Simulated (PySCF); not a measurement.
**Run report: CH₃BZn, single-point calculation**

The run: single-point calculation of CH₃BZn. Method and program: RKS B3LYP-D4/def2-TZVPP, density fitting (PySCF 2.14.0).

The geometry comes from this level: PBE0-D4/def2-TZVP.

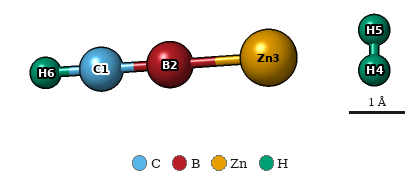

Figure 1. The structure (ball-and-stick view, seen at a tilt; atoms are numbered from 1 in the order of the input). Sticks mark near contacts. Bond lengths as drawn: B–C 1.32 Å, B–Zn 1.90 Å, C–H 1.07 Å and H–H 0.76 Å.

Input file
```python
import json, numpy as np
from pyscf import gto, scf, dft, mp, cc
EV, BOHR = 27.211386245988, 0.529177210903
mol = gto.M(atom="""
C 1.474123 -0.044609 1.580170
B 0.577653 -0.017432 0.614845
Zn -0.711282 0.028782 -0.774279
H -2.143013 -0.296308 -2.229361
H -2.041679 0.458141 -2.297264
H 2.202458 -0.066920 2.364453
""", basis="def2-tzvpp", charge=0, spin=0, max_memory=4335, verbose=0)
def mean_field(mol, dm=None):
    mf = dft.RKS(mol, xc="b3lypg").density_fit()
    mf.conv_tol = 1e-9; mf.grids.level = 4
    mf.kernel(dm0=dm)
    if not mf.converged: mf = mf.newton().run(mf.mo_coeff, mf.mo_occ)
    assert mf.converged
    return mf
def d4(mol):
    from pyscf.dispersion.dftd4 import DFTD4Dispersion
    real = gto.M(atom=[(mol.atom_pure_symbol(i), mol.atom_coord(i)) for i in range(6)], unit='B', charge=mol.charge, spin=None, basis='def2-svp', verbose=0)
    r = DFTD4Dispersion(real, xc="b3lyp", atm=True).get_dispersion(grad=True); return r["energy"], r["gradient"]
def energy_and_gradient(mol, dm=None):
    mf = mean_field(mol, dm); e, g = d4(mol)
    return mf, (mf.e_tot + e) * EV, (mf.nuc_grad_method().kernel()[:6] + g) * EV / BOHR
out = {}
mf = mean_field(mol); e = d4(mol)[0]
out.update(energy=(mf.e_tot + e) * EV, converged=True, dispersion=e * EV)
out['s2'] = mf.spin_square()[0]; out['nelec'] = mol.nelec
print(f"Total energy {out['energy']:.6f} eV, <S^2> {out['s2']:.4f}")
json.dump(out, open("out.json", "w"), default=float)
```

Command:
```bash
OMP_NUM_THREADS=2 python run.py
```

Log
```
Total energy -50179.134021 eV, <S^2> 0.0000
```

Results in brief

| quantity | value |
| --- | --- |
| outcome | converged |
| total energy | −50179.1340 eV |
| dispersion energy | −0.1446 eV |
| hardware | 2 threads of Intel Xeon @ 2.60GHz, 23 GiB of memory available, shared host |
| wall time | 9.5 s (CPU time 17 s) |
| peak memory | 0.64 GiB |
